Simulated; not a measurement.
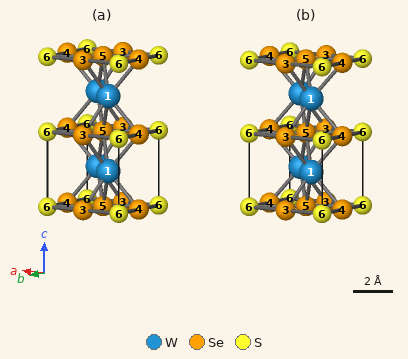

The structure of crystalline W$_{2}$Se$_{3}$S (a generated structure, set up in P6/mmm) (coarse preliminary run) before (left) and after (right) a relaxation, at one scale.

The picture is a ball-and-stick view of the cell of the calculation, repeated 1 × 1 × 2 with one cell outlined, seen from a free direction.

The calculation used an electronic-structure code, DFT PBE, scalar-relativistic, plane waves, PAW.

Input
```yaml
crystal:
  lattice:
    - [5.9225081606, 0.0, 0.0]
    - [-2.9612540803, 5.1290425212, 0.0]
    - [0.0, 0.0, 3.9563497207]
  atoms:
    - { symbol: W, position: [0.3333333333, 0.6666666667, 0.5] }
    - { symbol: W, position: [0.6666666667, 0.3333333333, 0.5] }
    - { symbol: Se, position: [0.5, 0.0, 0.0] }
    - { symbol: Se, position: [0.0, 0.5, 0.0] }
    - { symbol: Se, position: [0.5, 0.5, 0.0] }
    - { symbol: S, position: [0.0, 0.0, 0.0] }
basis:
  ecutwfc: 420
kpoints:
  mp_grid: { grid: [3, 3, 4] }
hamiltonian:
  xc: pbe
scf:
  occupations: { method: gaussian, width: 0.1 }
  lower_state_search: "off"
output:
  forces: true
  stress: true
  eigenvalues: true
relax:
  adjacent_minimum: "off"
  f_tol: 0.04
  max_steps: 70
  cell: { stress_tol: 0.4 }
```

Run as
```bash
dft run input.yaml --threads 1 --pin off --max-ram 2560MiB --backend cpu --events-out ev --progress --plain --runs-dir out
```

**Summarise the run.**

The energy falls by 42.9 meV per cell of the calculation in 1 accepted move (2 points after the start). All forces vanish by symmetry, so only the cell relaxes. The pressure goes from 0.41 to 0.02 GPa. The SCF was repeated once at an unchanged geometry on a basis and grid sized afresh for the cell, which shifted the energy by 0.2 meV per cell of the calculation at most. No atom moves by more than 0.005 Å relative to the cell. The drawn cell changes as follows: a = b 5.923 → 6.035 Å (+1.9 %), c 3.956 → 3.870 Å (−2.2 %); the volume changes by +1.6 %. Some distances before and after: Se3–S6 2.961 → 3.018 Å, W1–Se3 2.615 → 2.604 Å. Bond angles that change, for instance: W1–Se4–W2 81.7° → 84.0°, Se3–W1–Se3 98.3° → 96.0°, W1–Se4–W1 98.3° → 96.0°. The space group stays P6/mmm (No. 191).

Limits of the set-up: the k-point mesh is coarse for a cell with partly filled bands.

Timing: the PBE cell relaxation behind this (6 atoms in its input) took 5.9 s of wall time on one thread of Intel Xeon 6975P-C (Granite Rapids), with a peak memory of 0.45 GiB. The host was shared, and the program was a development build.
